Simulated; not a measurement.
## Electronic structure of CH$_{8}$N$_{3}$OV in real space

```xyz
14

C    -0.5295    0.2282    2.3100
N     0.3271    1.5268   -0.8480
N    -1.2288   -0.5696   -1.6615
N     1.7472   -0.8077   -0.9977
O    -0.2614   -0.3874    1.1011
V     0.1423   -0.0363   -0.5713
H    -1.5757    0.0465    2.6187
H    -0.3752    1.3214    2.2577
H     0.1281   -0.1711    3.1041
H     0.4106    2.5411   -0.8775
H    -1.6826   -0.0193   -2.3808
H    -1.5509   -1.5343   -1.6781
H     1.8954   -1.8102   -0.9095
H     2.5403   -0.3572   -1.4384
```

Geometry: PBE0-D4/def2-SVP.

These are results of isolated molecule in a Gaussian basis; Kohn-Sham density functional theory, functional PBE0, not measurements.

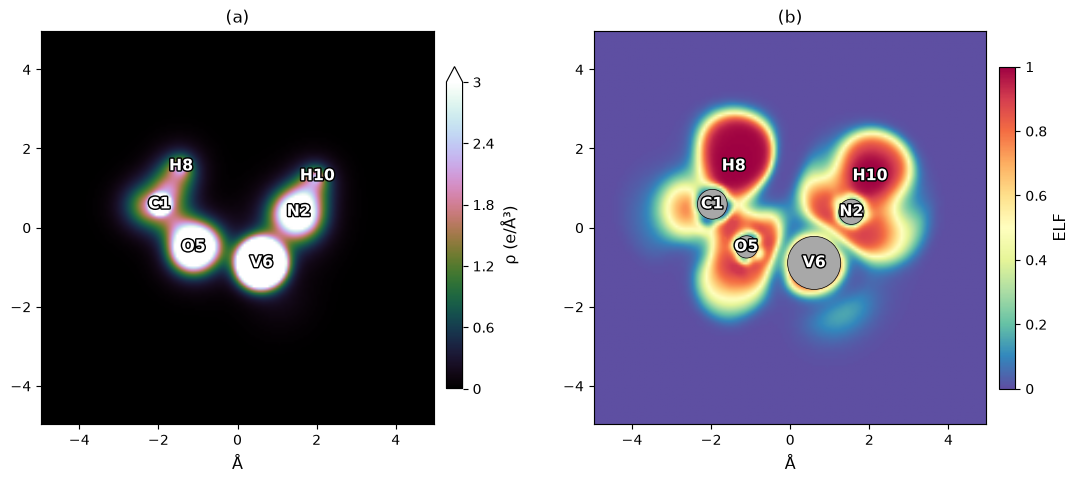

Figure 1. (a) electron density; (b) electron localisation function on the plane of atoms N2, V6 and O5. Grey discs cover the atomic cores in the ELF map.

> Read the bonding off the picture.

- Atoms in the plane: C, N, O, V and H.
- C–O (1.38 Å): ρ at the midpoint is about 2.2 e/Å³, with its minimum of 1.8 e/Å³ about 0.5 Å from C; the ELF peaks at about 0.90 between the atoms, as expected for a shared but strongly polarised pair.
- V–N (1.60 Å): the density is about 1.8 e/Å³ at the midpoint; the ELF peaks at about 0.75 in the valence shell of N, 0.5 Å from its nucleus, and drops to about 0.35 between the two atoms.
- V–O (1.76 Å): ρ is about 1.1 e/Å³ halfway; the ELF peaks at about 0.80 in the valence shell of O, 0.6 Å from its nucleus, and drops to about 0.20 between the two atoms.
- N–H (1.02 Å): the density is about 2.8 e/Å³ at the midpoint; the ELF climbs to about 1 towards the hydrogen, as it does in any bond to H; an ordinary covalent bond to hydrogen.
- C–H (1.11 Å): the density is about 2 e/Å³ at the midpoint; the ELF climbs to about 1 towards the hydrogen; an ordinary covalent bond to hydrogen.

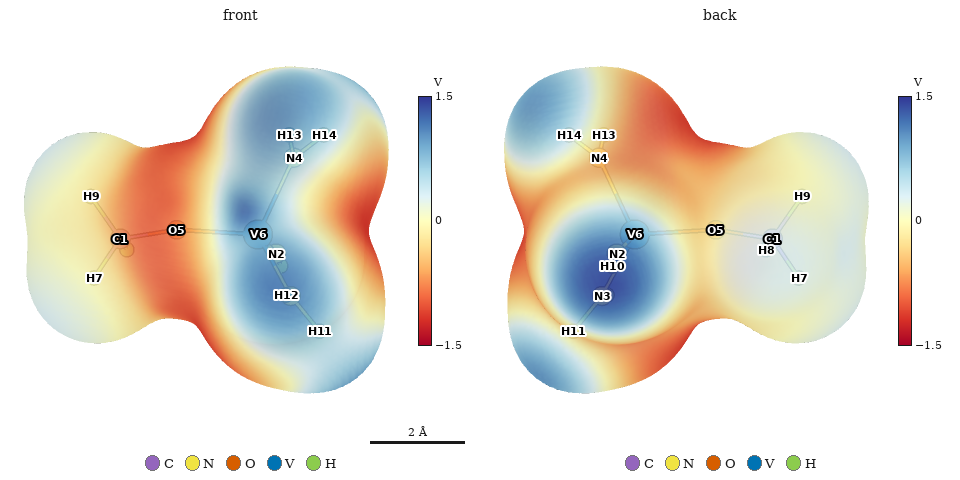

Figure 2. The electrostatic potential painted on the density surface at 0.001 e/bohr³, seen from the front and from behind; the colour scale runs from red (negative) to blue (positive).

> Where is the surface potential most negative and most positive?

The most negative region (about −1.1 V) lies over N4, the most positive (about +1.3 V) over H10. N4 is a likely acceptor of a hydrogen bond.

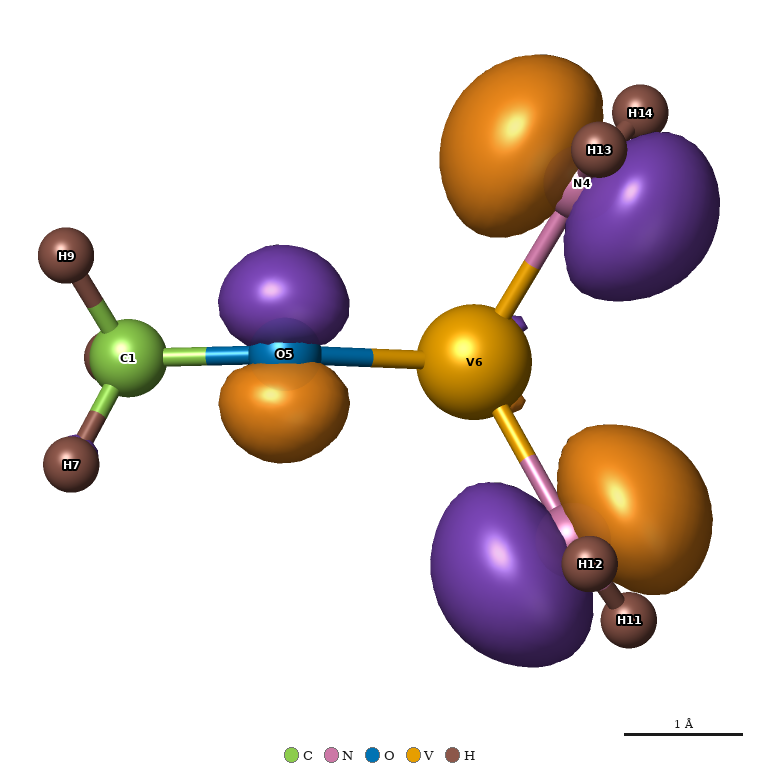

Figure 3. The HOMO at ±0.15 Å⁻³ᐟ² (orange and purple are the two phases), seen across its widest extent.

> What is the character of this orbital?

By Hirshfeld shares it lies mainly on N3 (about 35 %), N4 (about 35 %), O5 (about 10 %) and V6 (about 10 %); largely a combination of lone pairs on N3, N4 and O5. Its energy is −6.58 eV.

Cost: the run behind this (14 atoms in its input) took 19 s of wall time on 2 threads of Intel Xeon Platinum 8259CL (Skylake/Cascade Lake). The command was `dft run input.yaml --threads 2 --pin off --max-ram 6090MiB --events-out events.jsonl --progress --plain --runs-dir runs`. The host was shared with other jobs. The program was a development build.
